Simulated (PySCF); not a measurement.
## Electronic structure of CH₁₂OSi₅ (SMILES O=C([SiH3])[SiH2][SiH2][SiH2][SiH3]) in real space

Input

```
{"job": {"kind": "nmr", "xc": "PBE0", "basis": "pcSseg-1"}, "charge": 0, "multiplicity": 1}
O      0.414371     1.007998     0.005787
C      1.294213     0.150705    -0.011118
Si     2.416660     0.030316    -1.567212
Si     1.376897    -1.012119     1.531636
Si    -0.844687    -0.930172     2.170588
Si    -1.932248     0.805518     1.054220
Si    -1.979695     0.750418    -1.258686
H      3.796291     0.049861    -1.084488
H      2.105193    -1.257081    -2.186257
H      2.130404     1.145954    -2.460405
H      2.060785    -2.217245     1.046973
H      2.366305    -0.338673     2.381757
H     -0.889505    -0.860868     3.642484
H     -1.436612    -2.253650     1.892536
H     -3.340984     0.737636     1.523152
H     -1.479571     2.088237     1.606190
H     -3.353909     0.569870    -1.746771
H     -1.234255    -0.402350    -1.790988
H     -1.479457     1.944896    -1.932829
```

Launched as:

```sh
OMP_NUM_THREADS=1 python probes_run.py task.json out
```

Geometry: GFN2-xTB.

All numbers below come from PBE0/pcSseg-1, SCF density, gas phase, non-relativistic in PySCF 2.14.0.

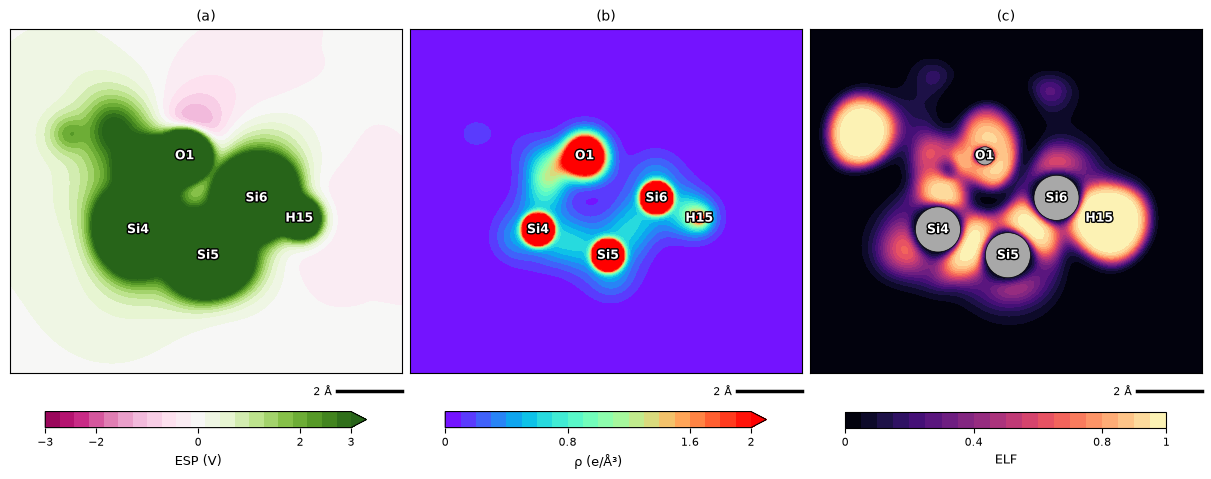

Figure 1. (a) electrostatic potential; (b) total electron density; (c) ELF on the plane of atoms Si5, Si6 and H15. Grey discs cover the atomic cores in the ELF map.

### What does the map show?

The section cuts through O, Si and H sites.
Si–Si (2.31 Å): the density is about 0.65 e/Å³ at the midpoint; the ELF peaks at about 1 between the atoms, as expected for localised, covalent bonding.
Si–H (1.49 Å): ρ at the midpoint is about 0.76 e/Å³; the ELF climbs to about 1 towards the hydrogen, as it does in any bond to H.
The ELF also peaks beside O1, away from the bonds: lone-pair regions.
In this plane, outside the dense part of the molecule, the potential is most negative (−1.3 V) near O1.

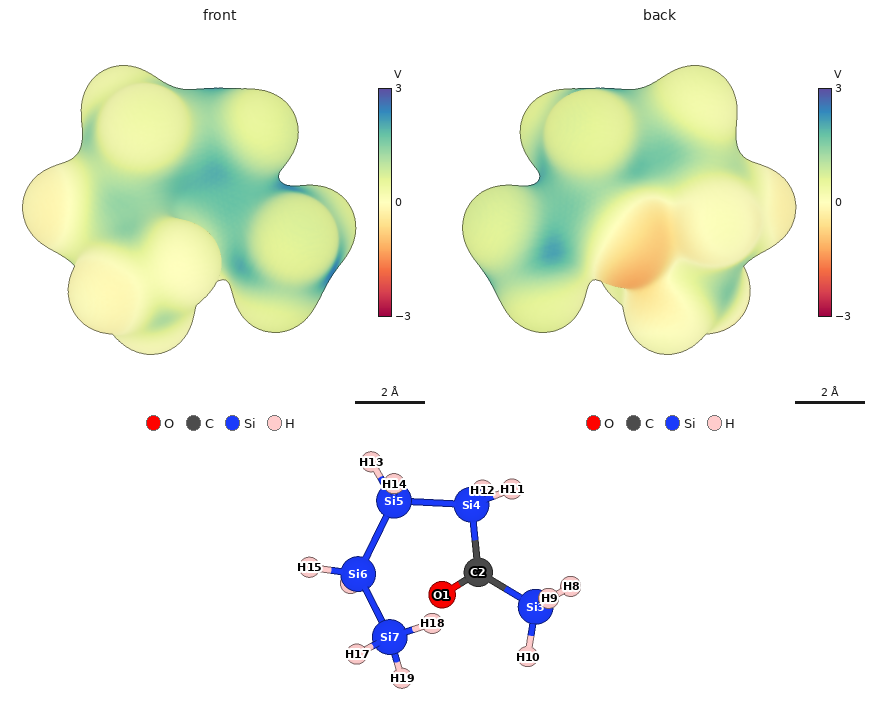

Figure 2. The electrostatic potential painted on the density surface at 0.004 e/bohr³, seen from the front and from behind; the colour scale runs from red (negative) to blue (positive). The bare structure is drawn below in the same view.

### Where is the surface potential most negative and most positive?

The most negative region (about −1.1 V) lies over O1, the most positive (about +2.2 V) over Si3 and Si4. O1 is a likely acceptor of a hydrogen bond.

Cost: the PBE0/pcSseg-1 NMR shielding run behind this (19 atoms in its input) took 67 s (wall time) on one thread of Arm Neoverse V1, with a peak memory of 1.1 GiB. The host was shared, so the time is rough.
